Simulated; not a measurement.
# HF/3-21G run of C2H2O (ethenone)

What is the vertical ionisation energy of C2H2O (ethenone) at HF/3-21G? 

Program for the calculation: unnamed code.

58 further runs of the same task are left out: 58 set aside as unsound or not needed.

## (1) The structure to begin with

C2H2O: 5 atoms, total charge 0, spin state singlet. As SMILES, `C=C=O`. The shape is that of a PBE0-D4/def2-TZVP optimisation.

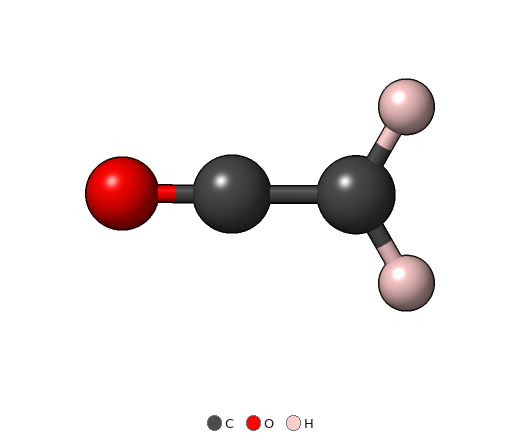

The structure, seen from a chosen angle (carbon dark grey, oxygen red, hydrogen pink).

## (2) The energy at HF/3-21G

File run.yaml:

```yaml
crystal:
  periodic: [false, false, false]
  atoms:
    - {symbol: C, position_ang: [-0.361800, 0.279000, -0.270700]}
    - {symbol: C, position_ang: [0.535300, -0.429800, 0.362500]}
    - {symbol: O, position_ang: [1.329000, -1.057000, 0.922700]}
    - {symbol: H, position_ang: [-1.204100, -0.217300, -0.729100]}
    - {symbol: H, position_ang: [-0.248500, 1.351400, -0.326800]}
basis:
  gaussian:
    orbitals: 3-21G.json
hamiltonian:
  xc: hf
accuracy: high
output: {orbitals: {seedname: orbitals}}
```

The basis set 3-21G is read from a file made from the Basis Set Exchange's data (not shown).

On the command line:

```sh
$ dft run run.yaml --threads 1 --pin off --max-ram 3480MiB --events-out events.jsonl --progress --plain --runs-dir runs
```

Output:

```text
Warning: RAYON_NUM_THREADS=1 ignored (pool sized by the plan → 1); use --threads N
Functional definition: HF
  name "HF"
  exchange = exact_x
  correlation = 0
641 factors; integrals over basis functions are off by at most 6.1e-9 eV
mean field evaluation 1: about -4103.8011 eV, gradient 2.8e1 eV
mean field evaluation 2: about -4103.8054 eV, gradient 2.8e1 eV
mean field evaluation 4: about -4105.5062 eV, gradient 3.3e0 eV
mean field evaluation 8: about -4105.5488 eV, gradient 1.5e-1 eV
mean field -4105.54905812 eV, -150.8761450448 hartree, gradient 3.1e-8 eV, S^2 0.000000; 0 other end points of the search recorded, 0 dependent functions left out
reference -4105.54905812 eV, -150.8761450448 hartree; 11, 11 occupied and 20, 20 virtual orbitals, 641 factors
Total energy: -4105.54905812 eV, -150.8761450448 hartree
```

It took 0.16 s on 1 thread of Arm Neoverse V2, shared host.

## (3) The doublet cation

File job.yaml:

```yaml
basis:
  gaussian:
    orbitals: 3-21G.json
crystal:
  periodic: [false, false, false]
  atoms:
    - {symbol: C, position_ang: [-0.361800, 0.279000, -0.270700]}
    - {symbol: C, position_ang: [0.535300, -0.429800, 0.362500]}
    - {symbol: O, position_ang: [1.329000, -1.057000, 0.922700]}
    - {symbol: H, position_ang: [-1.204100, -0.217300, -0.729100]}
    - {symbol: H, position_ang: [-0.248500, 1.351400, -0.326800]}
output:
  orbitals: {seedname: orbitals}
accuracy: high
total_charge: 1
hamiltonian:
  xc: hf
magnetization:
  spin_polarized: true
  initial_magnetization: 1
```

The basis set 3-21G is read from a file made from the Basis Set Exchange's data (not shown).

On the command line:

```sh
$ dft run job.yaml --threads 1 --pin off --max-ram 3480MiB --events-out events.jsonl --progress --plain --runs-dir runs
```

Output:

```text
Warning: RAYON_NUM_THREADS=1 ignored (pool sized by the plan → 1); use --threads N
[... 4 set-up lines as earlier in the session ...]
640 factors; integrals over basis functions are off by at most 6.1e-9 eV
mean field evaluation 1: about -4092.8850 eV, gradient 3.0e1 eV
mean field evaluation 2: about -4093.1534 eV, gradient 3.0e1 eV
mean field evaluation 4: about -4096.8697 eV, gradient 2.5e0 eV
mean field evaluation 8: about -4097.0202 eV, gradient 6.1e-1 eV
mean field evaluation 16: about -4097.0545 eV, gradient 9.5e-9 eV
mean field -4097.05453325 eV, -150.5639770137 hartree, gradient 6.7e-8 eV, S^2 0.863741; 0 other end points of the search recorded, 0 dependent functions left out
reference -4097.05453325 eV, -150.5639770137 hartree; 11, 10 occupied and 20, 21 virtual orbitals, 640 factors
Total energy: -4097.05453325 eV, -150.5639770137 hartree
```

It took 0.22 s on 1 thread of Arm Neoverse V2, shared host.

## (4) Summary of results

At HF/3-21G:

```
                                          quantity          value
                       singlet C2H2O: total energy  -150.87615 Eh
                        singlet C2H2O: HOMO energy       -9.71 eV
                        singlet C2H2O: LUMO energy        3.76 eV
                      singlet C2H2O: HOMO–LUMO gap       13.47 eV
                      doublet cation: total energy  -150.56398 Eh
doublet cation: HOMO energy (highest over α and β)      -20.27 eV
 doublet cation: LUMO energy (lowest over α and β)       -7.30 eV
                              doublet cation: ⟨S²⟩          0.864
vertical ionisation energy (to the doublet cation)       8.495 eV
```

In words: The vertical ionisation energy comes to 8.49 eV (820 kJ/mol). −ε(HOMO) before ionisation, 9.71 eV, is 1.22 eV above this ionisation energy. ⟨S²⟩ (doublet cation) is 0.86 where a pure doublet has 0.75: the reference is spin-contaminated.
